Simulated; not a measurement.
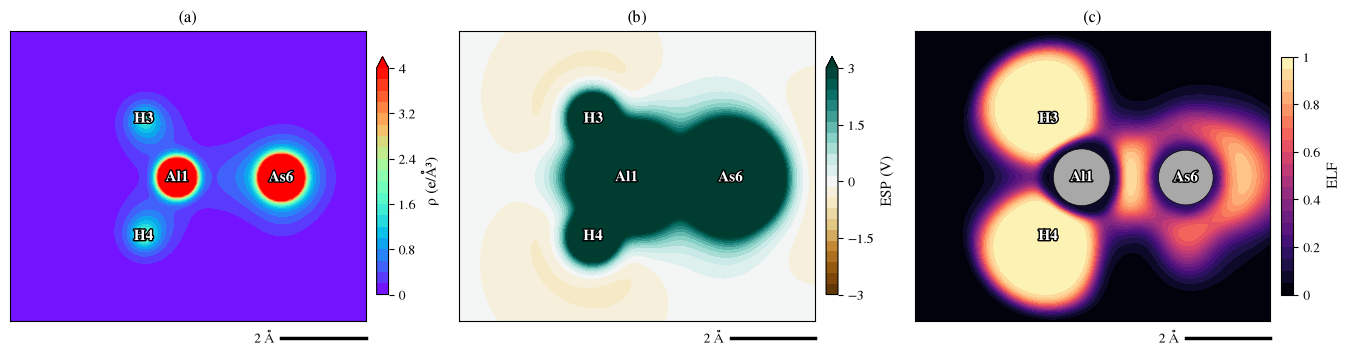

Figure 1: AlAsH$_{4}$···CH$_{4}$. (a) total electron density; (b) molecular electrostatic potential; (c) electron localisation function on the plane of atoms H4, Al1 and As6. Grey discs cover the atomic cores in the ELF map.

Method: RKS PBE-D4/def2-SVP.

The calculation's input:

```
crystal:
  periodic: [false, false, false]
  atoms:
    - { symbol: Al, position_ang: [-1.390339, -0.023961, -0.511459] }
    - { symbol: C, position_ang: [1.525597, -1.162254, 0.425179] }
    - { symbol: H, position_ang: [-1.373044, -0.665045, -1.980663] }
    - { symbol: H, position_ang: [-2.076535, -0.821896, 0.699406] }
    - { symbol: H, position_ang: [1.377232, -0.096715, 0.23864] }
    - { symbol: As, position_ang: [-0.306138, 2.10642, -0.190886] }
    - { symbol: H, position_ang: [2.153766, -1.596756, -0.375735] }
    - { symbol: H, position_ang: [2.012469, -1.2925, 1.41139] }
    - { symbol: H, position_ang: [0.549536, -1.698761, 0.451895] }
    - { symbol: H, position_ang: [-1.189468, 2.475375, 1.017909] }
    - { symbol: H, position_ang: [-1.283075, 2.776193, -1.185775] }
basis:
  gaussian: { orbitals: def2-SVP }
hamiltonian:
  xc: pbe
  dispersion: d4
relax:
  f_tol: 0.03
  max_steps: 50
output:
  orbitals: {}
```

Launched as:

```sh
dft run input.yaml --threads 2 --pin off --max-ram 3072MiB --backend cpu --events-out ev --progress --plain --runs-dir out
```

The fields are those of the run's last geometry, not of the input's.

> Interpret the plot.

- The plane passes through Al, H and As nuclei.
- Al–As (2.46 Å): ρ is about 0.51 e/Å³ halfway; the ELF peaks at about 0.95 between the atoms: localised, covalent bonding.
- Al–H (1.60 Å): the density is about 0.52 e/Å³ at the midpoint; the ELF climbs to about 1 towards the hydrogen.
- The ELF also peaks beside As6, away from the bonds: lone-pair regions.
- Outside the dense part of the complex the potential is most negative (−0.5 V) near H4.

Cost: the PBE-D4/def2-SVP relaxation behind this (11 atoms in its input) needed 17 s on 2 threads of Intel Xeon Platinum 8488C (Sapphire Rapids), with a peak memory of 0.16 GiB. The host was shared, and the program was a development build.
